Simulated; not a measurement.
## One crystal, many levels of theory: Ge3H (hydrogen-terminated (001) film, symmetric dihydride, 12 layers)

Aim: the gap of Ge3H (hydrogen-terminated (001) film, symmetric dihydride, 12 layers) at several levels of theory on one structure, with the time that each takes.

Method: density functionals, hybrids and G0W0, plane waves, PAW.

## 1. Starting point

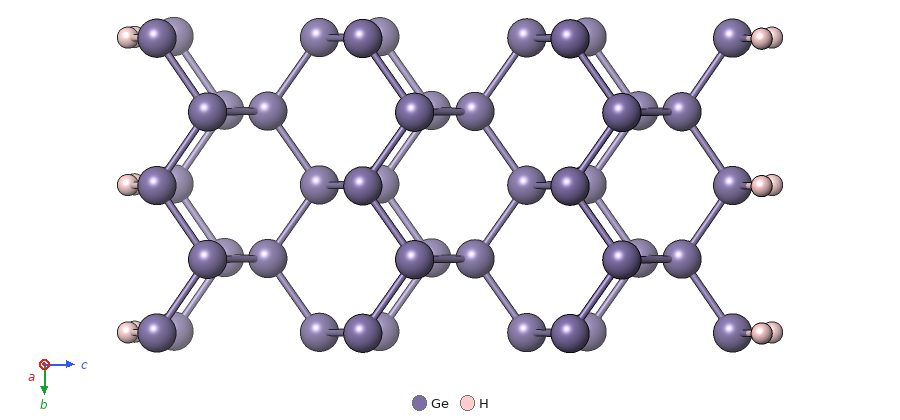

The cell as given, from the side, with the c axis across the page (germanium purple, hydrogen pink). 1×2×1 cells are drawn. Some periodic images of atoms are drawn too.

The cell holds 16 atoms: 12 Ge and 4 H. Its edges and angles: a = 4.001 Å, b = 4.001 Å, c = 57.900 Å, α = 90.0°, β = 90.0°, γ = 90.0°. It derives from Ge. Vacuum lies along c.

The structure was relaxed with PBEsol (ions only). The runs that relaxed it are not among those shown. The Coulomb interaction is cut off across the vacuum.

The logs state that the PAW files were generated under PBE.

## 2. PBEsol on the 6×6×1 mesh

Levels along a band path and on the mesh show where this functional puts the band edges.

This step: DFT, PBEsol, plane waves, PAW; PAW set soft_1.

Input file input.yaml:

```yaml
crystal:
  lattice:
    - [4.000810168, 0.0, 0.0]
    - [0.0, 4.000810168, 0.0]
    - [0.0, 0.0, 57.9]
  atoms:
    - { symbol: Ge, position: [0.0, 0.0, 0.366173649] }
    - { symbol: Ge, position: [1.0, 0.5, 0.3900647098] }
    - { symbol: Ge, position: [0.5, 0.5, 0.4144551672] }
    - { symbol: Ge, position: [0.5, 1.0, 0.4388543151] }
    - { symbol: Ge, position: [0.0, 0.0, 0.4633043648] }
    - { symbol: Ge, position: [1.0, 0.5, 0.4877660113] }
    - { symbol: Ge, position: [0.5, 0.5, 0.5122339887] }
    - { symbol: Ge, position: [0.5, 1.0, 0.5366956352] }
    - { symbol: Ge, position: [0.0, 0.0, 0.5611456849] }
    - { symbol: Ge, position: [1.0, 0.5, 0.5855448328] }
    - { symbol: Ge, position: [0.5, 0.5, 0.6099352902] }
    - { symbol: Ge, position: [0.5, 1.0, 0.633826351] }
    - { symbol: H, position: [0.3048298095, 1.0, 0.3500164872] }
    - { symbol: H, position: [0.6951701905, 1.0, 0.3500164872] }
    - { symbol: H, position: [0.1951701905, 1.0, 0.6499835128] }
    - { symbol: H, position: [0.8048298095, 0.0, 0.6499835128] }
  periodic: [true, true, false]
kpoints:
  mp_grid: { grid: [6, 6, 1] }
  band_path:
    path: [[0, 0, 0], [0.5, 0, 0], [0.5, 0.5, 0], [0, 0.5, 0], [0, 0, 0]]
    npoints: 10
hamiltonian:
  xc: pbesol
  pseudopotentials: { kind: paw, paw: { folder: soft_1 }, xc_functional: pbe }
scf:
  occupations: { method: fermi_dirac, width: 0.02 }
  n_extra_bands: 9
output:
  eigenvalues: true
  write_density: true
  write_potential: true
  elf: true
  volumetric_format: npy
```

Run with:

```console
> dft run input.yaml --threads 3 --pin off --max-ram 92160MiB --backend cuda --events-out ev --progress --plain --runs-dir out --devices 1 --max-vram 13GiB
```

Numbers of over 12 decimals in the logs are rounded to 6 here.

What it wrote:

```text
scf.n_extra_bands = 9 over 86 filled bands (N_el = 172.0): the run solves 95 bands
GPUs: using 1 of 1 available (devices: 1).
Engine: dft, x86_64-unknown-linux-gnu
Pseudopotentials: kind: paw
Pseudopotential: Ge, paw, valence charge 14, recommended cutoff 420 eV (normal), soft_1/Ge.paw
Pseudopotential: H, paw, valence charge 1, recommended cutoff 420 eV (normal), soft_1/H.paw
Functional definition: PBEsol
  exchange = pbesol_x
  correlation = pbesol_c
device memory: the entry about to start is reckoned to put 8.1 GiB on a device that reports 63.8 GiB free (of which the cap on the GPU budget leaves the run 13.0 GiB)
GPU FFT provider: cuFFT
GPU libraries: cuBLAS 13.8.2, cuFFT 12.4.0, cuSOLVER 12.3.4
Crystal: 16 atoms, lattice volume = 926.775 Å³
Basis set: ecut = 420 eV, 18137 PW (Γ)
Bands: 95, of which v1, the nominal top of the filled ones, is band 86 counted from 1 (85 counted from 0)
Symmetry: 8 space group operations
Space group: Pmma (ITA 51), of the structure as read, at distance tolerance 9.7e-5 Å
k-points: 16 of 36
Non-local potential: Ge, projectors of the file, l = 0: 2, l = 1: 2, l = 2: 3, l = 3: 1
Non-local potential: H, projectors of the file, l = 0: 2, l = 1: 1
PAW form: soft (Blöchl's): semilocal exchange-correlation on the pseudo side does not see the compensation charge
PAW frozen core: Ge, regenerated for the run's functional, and the local potential with it (the file was generated under x = pbe(κ = 0.804, μ = 0.219515), c = pbe(β = 0.066725))
PAW one-centre angular grid: Ge, 590 points (default); XC on 64 Gauss nodes
PAW one-centre angular grid: H, 110 points (default); XC on 64 Gauss nodes
Initial density: superposition of atomic densities (neutral atoms: chi_scale 0, normalization atom)
Initial wavefunctions: pseudopotential atomic-orbital guess
GPU buffer pool allocated for 291600 grid points (all kernels)
GPU transforms: local potential and band sums: pruned to the plane-wave sphere, on 27×27×400
Functional: x = pbesol(κ = 0.804, μ = 0.123457), c = pbesol(β = 0.046)
iter 1 solved again at ethr=3.06e-3 eV; its pass at ethr=3.10e-3 eV (dr2=5.27e0 eV) is discarded
SCF iter   1: F=—  HF=-51104.547296 eV  |F-HF|=—  |Δ(HF+E_count)|=         —  Δρ=2.59e-2  dr2=5.23e0  ethr=3.06e-3  ⟨swp⟩=1.0  Hψ=8657  notcnv=0
preconditioner: auto → Resta (q_TF=auto, 2.061 Å⁻¹)  ε∞=1.6  [insulator: Δε(μ)=0.620 eV  Ē_g=20.998 eV  σ=0.020 eV  W_gap=1.00  n_scr=136 (ndim 8)  ℏωp=16.0 eV  f_vac=0.659  D(μ)=0.00/eV (n_scr^D=0)  ε∞_Penn≈1.6  vacuum switching on, ρ_ref=3.2e-2 e/Å³]
SCF iter   2: F=—  HF=-51103.552250 eV  |F-HF|=—  |Δ(HF+E_count)|=   9.95e-1  Δρ=1.20e-2  dr2=1.57e0  ethr=3.04e-3  ⟨swp⟩=3.2  Hψ=2188  notcnv=0  defer=2
SCF iter   3: F=—  HF=-51104.997494 eV  |F-HF|=—  |Δ(HF+E_count)|=    1.45e0  Δρ=8.73e-3  dr2=2.79e1  ethr=9.15e-4  ⟨swp⟩=4.6  Hψ=2668  notcnv=0  defer=33  recentre
SCF iter   4: F=—  HF=-51103.298131 eV  |F-HF|=—  |Δ(HF+E_count)|=    1.70e0  Δρ=2.22e-3  dr2=4.06e-1  ethr=9.15e-4  ⟨swp⟩=4.2  Hψ=2336  notcnv=0  defer=42
SCF iter   5: F=—  HF=-51103.261489 eV  |F-HF|=—  |Δ(HF+E_count)|=   3.66e-2  Δρ=1.37e-3  dr2=3.53e-2  ethr=2.36e-4  ⟨swp⟩=3.4  Hψ=2369  notcnv=0  defer=39
SCF iter   6: F=—  HF=-51103.260773 eV  |F-HF|=—  |Δ(HF+E_count)|=   7.16e-4  Δρ=5.11e-4  dr2=2.67e-3  ethr=2.06e-5  ⟨swp⟩=3.0  Hψ=2092  notcnv=0  defer=39
SCF iter   7: F=—  HF=-51103.261100 eV  |F-HF|=—  |Δ(HF+E_count)|=   3.26e-4  Δρ=1.25e-4  dr2=1.09e-3  ethr=1.55e-6  ⟨swp⟩=2.8  Hψ=1996  notcnv=0  defer=39
SCF iter   8: F=—  HF=-51103.260947 eV  |F-HF|=—  |Δ(HF+E_count)|=   1.52e-4  Δρ=4.05e-5  dr2=8.25e-5  ethr=6.36e-7  ⟨swp⟩=2.1  Hψ=1750  notcnv=0  defer=39
SCF iter   9: F=—  HF=-51103.261207 eV  |F-HF|=—  |Δ(HF+E_count)|=   2.60e-4  Δρ=1.28e-5  dr2=3.65e-6  ethr=4.80e-8  ⟨swp⟩=2.3  Hψ=1946  notcnv=0  defer=39
SCF iter  10: F=—  HF=-51103.261207 eV  |F-HF|=—  |Δ(HF+E_count)|=   2.64e-7  Δρ=3.98e-6  dr2=1.41e-6  ethr=2.12e-9  ⟨swp⟩=3.6  Hψ=3214  notcnv=0  defer=39
SCF iter  11: F=-51103.261207 eV  HF=-51103.261207 eV  |F-HF|=5.13e-8  |Δ(HF+E_count)|=   9.68e-8  Δρ=1.27e-6  dr2=6.69e-8  ethr=5.81e-11  ⟨swp⟩=11.9  Hψ=5662  notcnv=0
SCF 1 converged in 11 iterations: F = -51103.261207 eV  dr2 = 6.69e-8
[...]
device memory: the entry about to start is reckoned to put 6.2 GiB on a device that reports 53.6 GiB free (of which the cap on the GPU budget leaves the run 12.9 GiB)
NSCF: frozen V_eff on 41 k-points
WARN: The output density's exchange-correlation potential varies sharply where the density is thin. Do not read a vacuum level from v_tot or v_xc, or from such a field of the output density. On a cell that repeats whose density bears no net charge and no dipole along the vacuum's axis use v_es (v_loc + v_h of the components); under efield.dipole_correction with no amplitude use v_es + v_field, which holds any externa [...]
SCF converged after 11 iterations
Free energy (F): -51103.261207 eV
Harris-Foulkes:  -51103.261207 eV  (|F-HF|=5.13e-8)
Internal energy: -51103.261207 eV  (E = F + TS)
E sigma→0 (E₀):  -51103.261207 eV
Fermi energy:    -4.053675 eV
--- Per-component energies (eV) ---
  E_band       = -3961.975359
  E_kinetic    = 1167.938400
  E_local      = -1480809.174660  (includes V_loc(G=0)·N_el)
  E_nonlocal   = 2639.415541
  E_hartree    = 738688.563165
  E_xc         = -886.929819
  E_vxc        = -826.011714  (∫ρ·V_xc dr)
  E_paw        = -23675.491068  (= ΣΔE_a)
  E_vpaw       = -3511.074822  (= ΣTr[D̂ρ^β])
  E_aug_tail   = -0.003472  (compensation charges beyond the density's cutoff)
  E_ewald      = 711761.405452
  E_core_change = 11.015253  (= ΣΔE_core)
  E_smearing   = -0.000000  (= −TS)
  E_closure    = -0.000000  (closes the sum)
  Σ components = -51103.261207   (vs F -51103.261207, Δ=0.00e0)
--- Band table (eV; the first three rows and the last of 16) ---
  k-point 0: bands = [... 82 lower, -5.0353, -5.0304, -4.3969, -4.3893, -3.7268, -3.5270, -3.5169, -3.2358, ... 5 higher]
  k-point 1: bands = [... 82 lower, -5.3131, -5.0458, -4.9337, -4.5030, -3.1672, -3.0435, -2.9602, -2.7677, ... 5 higher]
  k-point 2: bands = [... 82 lower, -5.6948, -5.5713, -5.1888, -4.9129, -3.4509, -3.4241, -2.7413, -2.7330, ... 5 higher]
  k-point 15: bands = [... 82 lower, -7.2901, -7.2901, -7.2879, -7.2879, -3.1493, -3.1493, -3.0764, -3.0764, ... 5 higher]
  ° read free of the cell's end (the report's vacuum.weakly_bound_levels)
```

Run time: 19 s. Hardware: 1 × NVIDIA H100 80GB HBM3 (shared by 6 runs) with 3 threads of AMD EPYC 7R13 (Zen 3), shared host; peak memory 1.5 GiB.

Numbers from this step:

```yaml
filled_bands: 86
gap: 0.6625 eV
valence_top_at: Γ
conduction_bottom_at: Γ
least_direct_gap: 0.6625 eV
cell_height: 57.9 Å
thickness_between_outer_atoms: 17.37 Å
ionisation_potential_top_face: 4.389 eV
electron_affinity_top_face: 3.727 eV
```

Over mesh and path the gap is 0.663 eV, direct, at k = Γ. The program's warnings for this run: xc potential rough in thin density.

## 3. PBEsol+SOC on the 6×6×1 mesh

This run has two-component orbitals with spin-orbit coupling.

This step: DFT, PBEsol with spin-orbit coupling, plane waves, PAW; PAW set soft_1.

input.yaml, as its differences from that of step 2:

```diff
@@ -26,15 +26,14 @@
   band_path:
-    path: [[0, 0, 0], [0.5, 0, 0], [0.5, 0.5, 0], [0, 0.5, 0], [0, 0, 0]]
-    npoints: 10
+    path: [[0.0, 0.0, 0.0], [0.5, 0.0, 0.0], [0.5, 0.5, 0.0], [0.0, 0.5, 0.0]]
+    npoints: 1
 hamiltonian:
   xc: pbesol
-  pseudopotentials: { kind: paw, paw: { folder: soft_1 }, xc_functional: pbe }
+  pseudopotentials: { kind: paw_fr, paw: { folder: soft_1 }, xc_functional: pbe }
 scf:
   occupations: { method: fermi_dirac, width: 0.02 }
-  n_extra_bands: 9
+  n_extra_bands: 18
+magnetization:
+  noncollinear: true
+  spin_orbit: true
 output:
   eigenvalues: true
-  write_density: true
-  write_potential: true
-  elf: true
-  volumetric_format: npy
```

What it wrote:

```text
[...]
GPUs: using 1 of 1 available (devices: 1).
[...]
non-collinear run that drives no moment, with spin-orbit: no starting moment large enough to seed its density (crystal.atoms[].spin), no starting occupations that ask for one, no magnetisation constraint and no magnetic field, so the semilocal B_xc is pinned to zero
[...]
GPU FFT provider: cuFFT
GPU libraries: cuBLAS 13.8.2, cuFFT 12.4.0, cuSOLVER 12.3.4
Crystal: 16 atoms, lattice volume = 926.775 Å³
Basis set: ecut = 420 eV, 18137 PW (Γ)
Bands: 190, of which v1, the nominal top of the filled ones, is band 172 counted from 1 (171 counted from 0)
Symmetry: 8 space group operations + 8 with time reversal
[...]
k-points: 16 of 36
Projection manifold: j_resolved (fully-relativistic pseudo-atomic orbitals)
[...]
GPU buffer pool allocated for 291600 grid points (all kernels)
[...]
site 13: m = (+0.0000, +0.0000, +0.0000) μB, |m| = 0.0000 μB  (R = 0.63 Å)
  site 14: m = (+0.0000, +0.0000, +0.0000) μB, |m| = 0.0000 μB  (R = 0.63 Å)
  site 15: m = (+0.0000, +0.0000, +0.0000) μB, |m| = 0.0000 μB  (R = 0.63 Å)
Free energy (F): -51104.391405 eV
[...]
Internal energy: -51104.391405 eV  (E = F + TS)
E sigma→0 (E₀):  -51104.391405 eV
Entropy (-TS):   -0.000000 eV (-0.000 meV/atom)
Fermi energy:    -4.016186 eV
[...]
--- Band table (eV; the first three rows and the last of 16) ---
  k-point 0: bands = [... 168 lower, -4.4659, -4.4659, -4.3071, -4.3071, -3.7232, -3.7232, -3.5247, -3.5247, ... 14 higher]
  k-point 1: bands = [... 168 lower, -4.9284, -4.9284, -4.4898, -4.4898, -3.1656, -3.1656, -3.0431, -3.0431, ... 14 higher]
  k-point 2: bands = [... 168 lower, -5.1782, -5.1782, -4.9104, -4.9104, -3.4498, -3.4498, -3.4223, -3.4223, ... 14 higher]
  k-point 15: bands = [... 168 lower, -7.2792, -7.2792, -7.2792, -7.2792, -3.1477, -3.1477, -3.1477, -3.1477, ... 14 higher]
  ° read free of the cell's end (the report's vacuum.weakly_bound_levels)
[key lines of the parts left out:]
SCF converged after 11 iterations
Magnetization: |M| = 0.0000 μB,  M = (+0.0000, +0.0000, +0.0000) μB
```

Elapsed: 18 s, on 1 × NVIDIA H100 80GB HBM3 (shared by 6 runs) with 3 threads; peak memory 1.5 GiB; 31 s of CPU time.

This step gave:

```
gap                             : 0.5839 eV
valence top at                  : Γ
conduction bottom at            : Γ
least direct gap                : 0.5839 eV
cell height                     : 57.9 Å
thickness between outer atoms   : 17.37 Å
ionisation potential (top face) : 4.307 eV
electron affinity (top face)    : 3.723 eV
```

Over mesh and listed points the gap is 0.584 eV, direct, at k = Γ. PBEsol+SOC against PBEsol: 0.584 − 0.663 = −0.079 eV, with the same mesh, set of files (read in its fully relativistic form for the spin-orbit run) and cutoff, and both edges at the same k points. The spin-orbit run sees mesh and listed points alone, so its gap is an upper bound: the coupling can move an edge off these points, and the change over the zone, its sign included where it is small, is not known.

## 4. HSE06 on the 6×6×1 mesh

HSE06 mixes in a quarter of exact exchange at short range.

This step: DFT, HSE06, plane waves, PAW; PAW set soft_1.

input.yaml, as its differences from that of step 3:

```diff
@@ -29,10 +29,7 @@
 hamiltonian:
-  xc: pbesol
-  pseudopotentials: { kind: paw_fr, paw: { folder: soft_1 }, xc_functional: pbe }
+  xc: hse06
+  pseudopotentials: { kind: paw, paw: { folder: soft_1 } }
 scf:
-  occupations: { method: fermi_dirac, width: 0.02 }
-  n_extra_bands: 18
-magnetization:
-  noncollinear: true
-  spin_orbit: true
+  occupations: { method: fixed }
+  n_extra_bands: 9
 output:
```

What it wrote:

```text
[...]
GPUs: using 1 of 1 available (devices: 1).
[...]
davidson cushion auto → on  (no smearing: the cushion is to keep the highest requested band from converging to the state above it; pin scf.eigensolver.cushion to override)
[...]
GPU FFT provider: cuFFT
GPU libraries: cuBLAS 13.8.2, cuFFT 12.4.0, cuSOLVER 12.3.4
Crystal: 16 atoms, lattice volume = 926.775 Å³
Basis set: ecut = 420 eV, 18137 PW (Γ)
[...]
k-point 0: bands = [... 82 lower, -5.4068, -5.3457, -4.7427, -4.7263, -3.2942, -3.2455, -3.1832, -2.9516, ... 5 higher]
  k-point 1: bands = [... 82 lower, -5.6646, -5.4686, -5.2709, -4.8624, -2.8661, -2.6686, -2.5261, -2.4104, ... 5 higher]
  k-point 2: bands = [... 82 lower, -6.0953, -6.0371, -5.6102, -5.2974, -3.0589, -3.0421, -2.3681, -2.3513, ... 5 higher]
  k-point 15: bands = [... 82 lower, -7.9172, -7.9172, -7.8784, -7.8784, -2.8595, -2.8595, -2.7719, -2.7719, ... 5 higher]
  the weakly bound empty levels are not read free of the cell's end (exact_exchange)
[key lines of the parts left out:]
Free energy (F): -51612.738384 eV
Fermi energy:    -4.726310 eV
```

Elapsed: 3.9 min, on 1 × NVIDIA H100 80GB HBM3 (shared by 6 runs) with 3 threads; peak memory 4 GiB.

Numbers from this step:

```yaml
gap: 1.426 eV
valence_top_at: Γ
conduction_bottom_at: Y
least_direct_gap: 1.432 eV
ionisation_potential_top_face: 4.726 eV
electron_affinity_top_face: 3.300 eV
exact_exchange_fraction: 0.25
```

Over mesh and listed points the gap is 1.426 eV, from k = Γ to k = (0.000, 0.500, 0.000). The least direct gap found is 1.432 eV, at k = Γ. HSE06 against PBEsol: 1.426 − 0.663 = +0.763 eV. Mesh, set of files and cutoff are the same, but the conduction bottom lies at another k point, so this need not be the shift of one pair of states. The program's warnings for this run: metallic iterate.

## 5. G0W0@PBEsol, 4×4×1 mesh, 1366 empty bands, screening to 75 eV, PAW set soft_1 files

G0W0 replaces the xc potential by a self-energy built once from the orbitals of the start. Levels are corrected in the window of bands that the input names, at points of the mesh.

This step: G0W0 on PBEsol, plane waves, PAW; PAW set soft_1.

input.yaml, as its differences from that of step 4:

```diff
@@ -24,13 +24,14 @@
 kpoints:
-  mp_grid: { grid: [6, 6, 1] }
-  band_path:
-    path: [[0.0, 0.0, 0.0], [0.5, 0.0, 0.0], [0.5, 0.5, 0.0], [0.0, 0.5, 0.0]]
-    npoints: 1
+  mp_grid: { grid: [4, 4, 1] }
 hamiltonian:
-  xc: hse06
-  pseudopotentials: { kind: paw, paw: { folder: soft_1 } }
+  xc: pbesol
+  pseudopotentials: { kind: paw, paw: { folder: soft_1 }, xc_functional: pbe }
 scf:
   occupations: { method: fixed }
-  n_extra_bands: 9
-output:
-  eigenvalues: true
+  convergence: { dr2_threshold: 1.0e-10 }
+gw:
+  n_empty_bands: 1366
+  ecut_chi: 75.0
+  qp_bands: [v4, c4]
+  qp_kpoints: band_edges
+  screening: { model: contour_deformation }
```

What it wrote:

```text
GPUs: using 1 of 1 available (devices: 1).
[...]
GPU FFT provider: cuFFT
GPU libraries: cuBLAS 13.8.2, cuFFT 12.4.0, cuSOLVER 12.3.4
Crystal: 16 atoms, lattice volume = 926.775 Å³
Basis set: ecut = 420 eV, 18137 PW (Γ)
Bands: 104, of which v1, the nominal top of the filled ones, is band 86 counted from 1 (85 counted from 0)
Symmetry: 8 space group operations
[...]
k-points: 9 of 16
[...]
1    90     -2.6814    -8.2465    -3.8733   -12.3202  0.7027    -2.4801    -2.4810  root *
[...]
8    87     -3.1135    -7.4033    -3.6282   -11.0999  0.7319    -3.0449    -3.0451  root
     8    88     -3.1135    -7.4033    -3.6282   -11.0999  0.7319    -3.0449    -3.0451  root
     8    89     -3.0386    -7.4841    -3.6639   -11.2198  0.7326    -2.9665    -2.9669  root
     8    90     -3.0386    -7.4841    -3.6639   -11.2198  0.7326    -2.9665    -2.9669  root
[key lines of the parts left out:]
SCF converged after 15 iterations
Free energy (F): -51102.837673 eV
Fermi energy:    -4.347518 eV
```

The job ended after 2.2 min (1 × NVIDIA H100 80GB HBM3 (shared by 6 runs) with 3 threads; peak memory 7.9 GiB; 3.2 min of CPU time).

Numbers from this step:

```yaml
bands_summed: 1452
plane_waves_in_the_screening_matrix: 1293
g0w0_gap_over_the_corrected_points: 1.097 eV
k_of_the_valence_top: 0, 0, 0
k_of_the_conduction_bottom: 0, -0.5, 0
starting_gap_on_the_mesh: 0.6549 eV
z_at_the_valence_top: 0.7238
z_at_the_conduction_bottom: 0.7303
least_direct_g0w0_gap_over_the_corrected_points: 1.122 eV
```

Over 6 of 9 irreducible mesh points the G0W0 gap is 1.097 eV, from k = Γ to k = (0.000, -0.500, 0.000). The PBEsol gap of this run on the mesh is 0.655 eV. Other states bound it: the two that bound the G0W0 gap lie 0.714 eV apart in PBEsol, so state for state the correction is 1.097 − 0.714 = +0.383 eV, while gap against gap it is 1.097 − 0.655 = +0.442 eV. The program's warnings for this run: eigensolver not converged; metallic iterate.

(Continued in part 2 of 2.)

[Paths, hosts, dates, memory and timing lines, banners, echoed tables and standing remarks are left out of the program output.]

[Logs are printed without paths, hosts, clocks, repeated set-up lines and the standing remarks that a program may print on its own settings, such as how far it seeks lower states.]

[Runs of the session that timed out or met a known fault of the program may be left out.]

[Cells called generated may have been cut or substituted from an entry of the Crystallography Open Database or the Materials Project.]

[Hosts, paths, dates, database ids (printed as entryN), source tags and the programs' standing remarks are cut or masked in the printed files.]
